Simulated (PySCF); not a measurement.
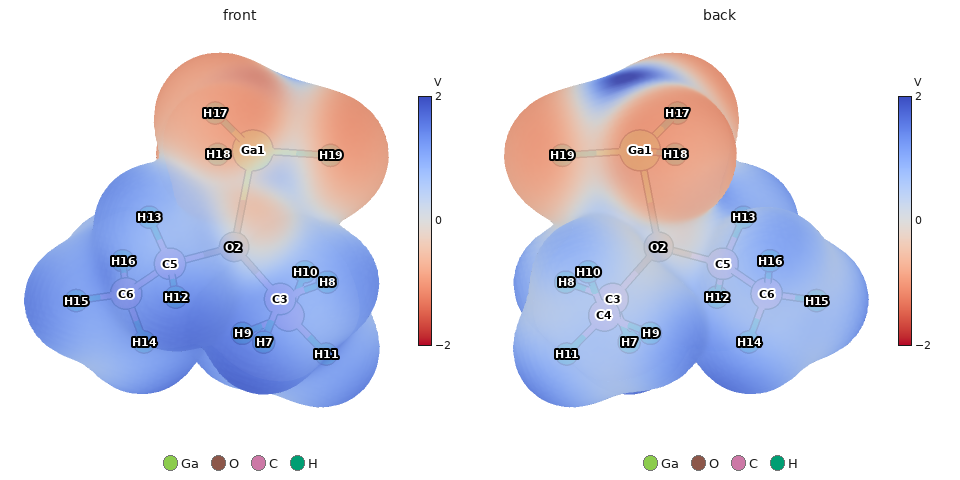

Figure. C4H13GaO (Ga(OEt2)H3). The molecular electrostatic potential painted on the density surface at 0.004 e/bohr³, seen from the front and from behind; red is negative and blue positive.

Geometry: PBE0-D3(BJ)/def2-SVP.

Method: PBE0/def2-SVPD, SCF density, gas phase in PySCF 2.14.0.

```xyz
19

Ga   -0.0118    0.2100   -2.3459
O     0.5840   -0.1565   -0.3461
C     0.2021   -1.3572    0.3252
C    -1.2920   -1.4709    0.5208
C     1.1381    0.8993    0.4324
C     0.1149    1.6474    1.2559
H     0.7428   -1.3947    1.2856
H     0.5713   -2.1853   -0.2991
H    -1.6872   -0.6667    1.1569
H    -1.8123   -1.4309   -0.4473
H    -1.5290   -2.4353    0.9952
H     1.9366    0.4754    1.0666
H     1.6169    1.5662   -0.2992
H    -0.3236    1.0169    2.0436
H     0.5948    2.5075    1.7469
H    -0.6962    2.0244    0.6158
H     1.2641    1.0499   -2.7539
H    -1.3593    1.0014   -2.0905
H    -0.1168   -1.3075   -2.7784
```

**Describe the electrostatic potential map.**

The most negative region (about −1.0 V) lies over H17, H18 and H19, the most positive (about +1.8 V) over Ga1.

**What dipole moment does the calculation give?**

Its dipole moment is 4.54 D.

The TDDFT PBE0/def2-SVPD run behind this (19 atoms in its input) took 2.9 min of wall time on one thread of Intel Xeon at 2.5 GHz, with a peak memory of 1.1 GiB. The host was shared, so the time is rough.
